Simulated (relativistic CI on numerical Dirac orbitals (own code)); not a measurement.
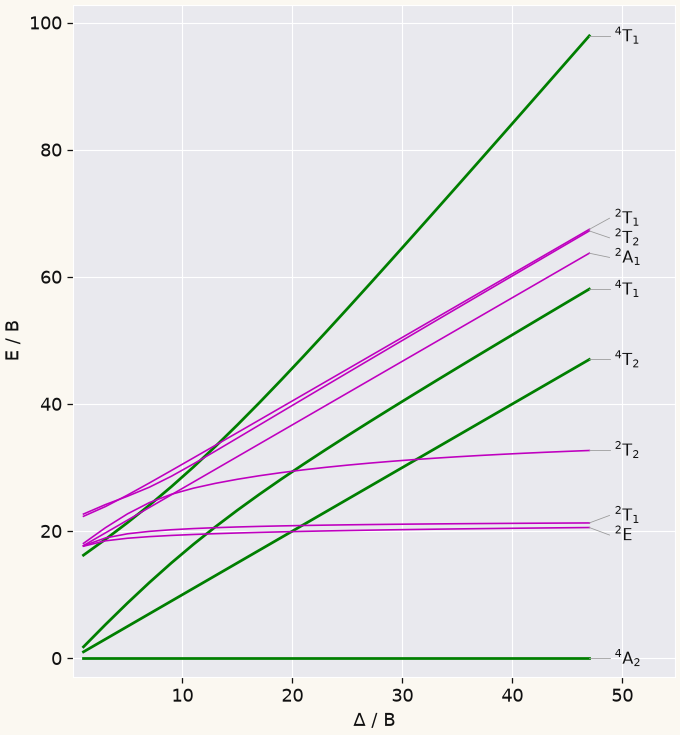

Energies of the terms of d³ in an octahedral field as Δ is swept, with B = 500 cm⁻¹, C = 2,120 cm⁻¹. Parametric ligand-field model of a d shell (Racah B and C, crystal field, no spin-orbit coupling), computed by exact diagonalisation. Parity subscripts are left off.

**What does the diagram show?**

The ground term is ⁴A₂ over the whole range. At Δ/B = 27.0 the lowest spin-allowed transitions from ⁴A₂ go to ⁴T₂ at 13,500 cm⁻¹ (741 nm), ⁴T₁ at 18,600 cm⁻¹ (538 nm) and ⁴T₁ at 29,400 cm⁻¹ (340 nm).
